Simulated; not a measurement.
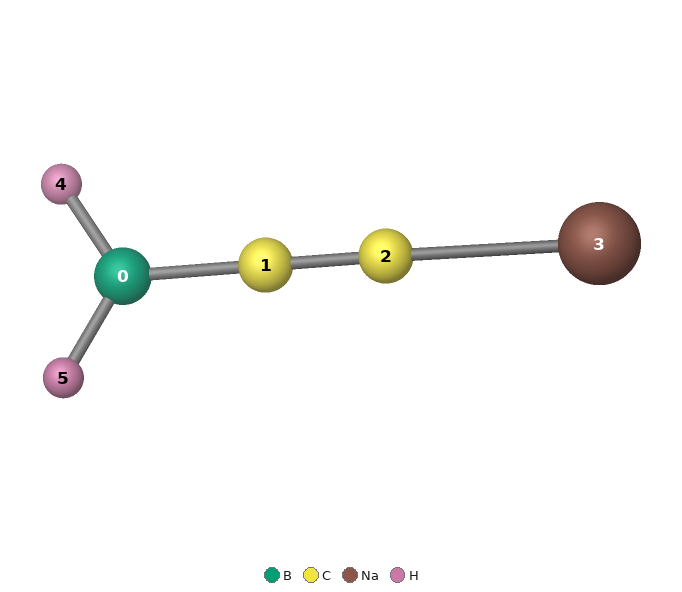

The picture shows the input geometry. Atoms are numbered from 0, in the order of the input.

The calculation was set up as follows.

```yaml
crystal:
  periodic: [false, false, false]
  atoms:
    - {symbol: B, position_ang: [0.095264, 1.699686, -0.084705]}
    - {symbol: C, position_ang: [0.119886, 0.335310, 0.523319]}
    - {symbol: C, position_ang: [0.143103, -0.812819, 1.038536]}
    - {symbol: Na, position_ang: [0.194086, -2.834227, 1.989243]}
    - {symbol: H, position_ang: [-0.090245, 1.856295, -1.282895]}
    - {symbol: H, position_ang: [0.260959, 2.698361, 0.600886]}
basis:
  gaussian: {orbitals: def2-TZVP}
hamiltonian: {xc: pbe0, dispersion: d4}
relax: {f_tol: 0.005, max_steps: 200}
```

Command:

```sh
dft run in.yaml --threads 2 --pin off --events-out ev --progress --plain --max-ram 4352MiB
```

What the program printed (its end):

```
mean field -7191.20975298 eV, -264.2720840450 hartree, gradient 2.5e-5 eV, S^2 0.000000; 1 other end points of the search recorded, 0 dependent functions left out
the calculation of the forces begins
reference -7191.20980134 eV, -264.2720858223 hartree; 15, 15 occupied and 122, 122 virtual orbitals, 903 factors
Total energy: -7191.28952005 eV, -264.2750154308 hartree
Atom 0 at     0.095533     1.692524    -0.081201 Å, force     0.000301     0.000426     0.000122 eV/Å
Atom 1 at     0.121016     0.337040     0.525801 Å, force     0.001051     0.002161    -0.000018 eV/Å
Atom 2 at     0.143941    -0.789796     1.032703 Å, force     0.000045     0.000645     0.001874 eV/Å
Atom 3 at     0.192083    -2.808154     1.972373 Å, force    -0.000525    -0.001534    -0.001458 eV/Å
Atom 4 at    -0.087542     1.838708    -1.258585 Å, force    -0.000542    -0.002201    -0.000464 eV/Å
Atom 5 at     0.258022     2.672283     0.593292 Å, force    -0.000331     0.000502    -0.000056 eV/Å
Dipole moment:     0.042712    -1.829421     0.848188 e Å
```

Timing: the PBE0-D4/def2-TZVP run behind this (6 atoms in its input) took 15 s of wall time on 2 threads of Arm Neoverse V2. The host was shared, so the time is rough. The program was a development build.
